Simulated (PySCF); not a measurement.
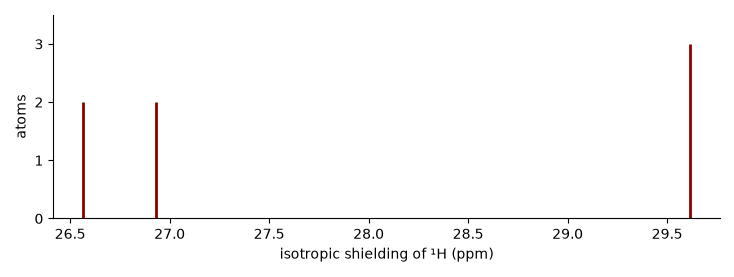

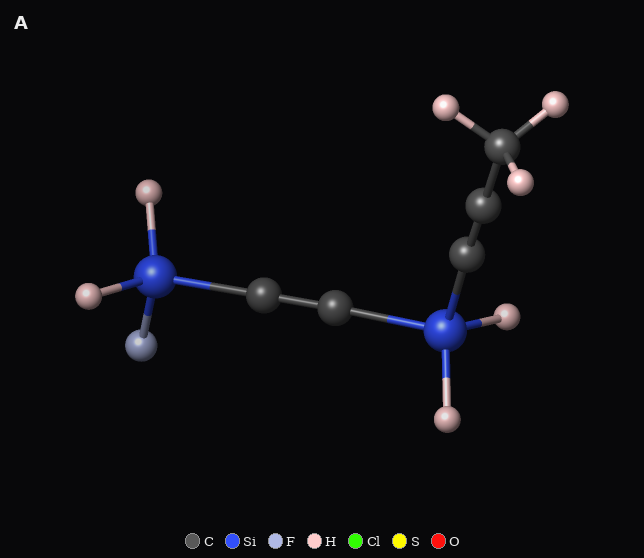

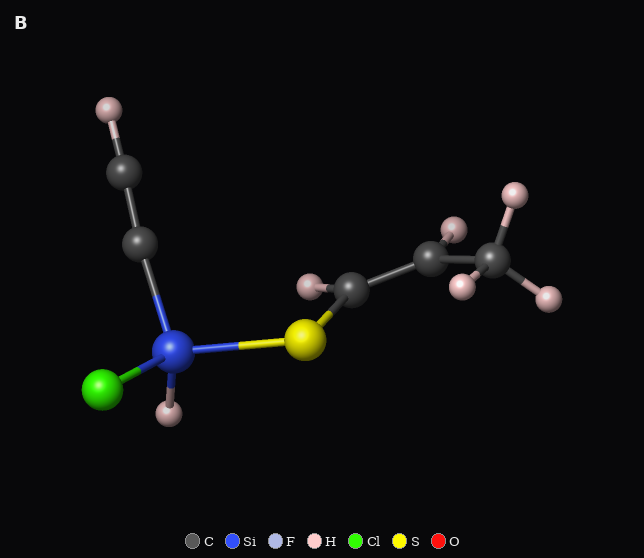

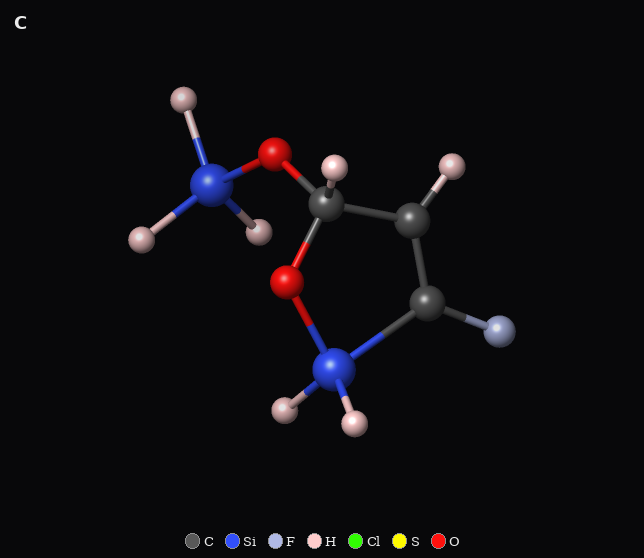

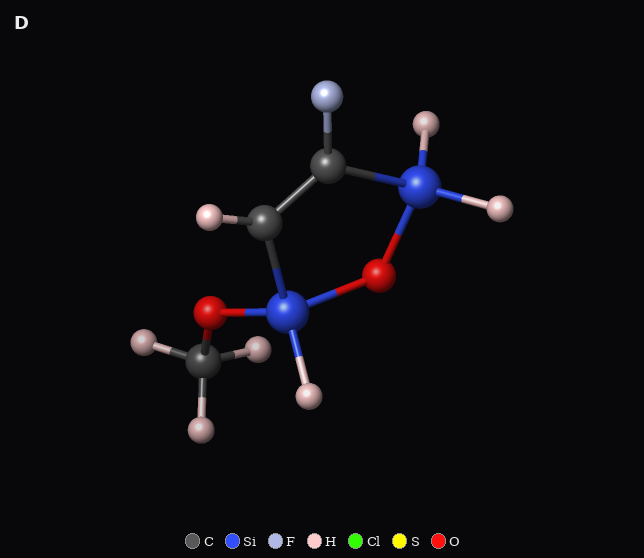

The sticks are computed shieldings of one of the molecules, for one fixed geometry (GFN2-xTB) with near-equal lines merged to their mean. Low shielding means a high chemical shift. Method: GIAO PBE0/pcSseg-1 NMR shielding, non-relativistic, gas phase (PySCF 2.14.0).

Match the spectrum to a structure.

Answer. A, `CC#C[SiH2]C#C[SiH2]F`. Its 7 H atoms give lines at 26.57 (2 atoms), 26.93 (2 atoms), 29.61 (3 atoms) ppm.

The geometry is semi-empirical. Around Si such bond lengths and angles can be off by a tenth of an ångström or more and by several degrees, and values that hang on the shape move with them.

Time and hardware: 4 timed runs behind this (PBE0/pcSseg-1 NMR shielding; inputs of 15 atoms) took 29 to 45 s of wall time each, on one thread of Arm Neoverse V1 or Arm Neoverse V2. The hosts were shared with other jobs.
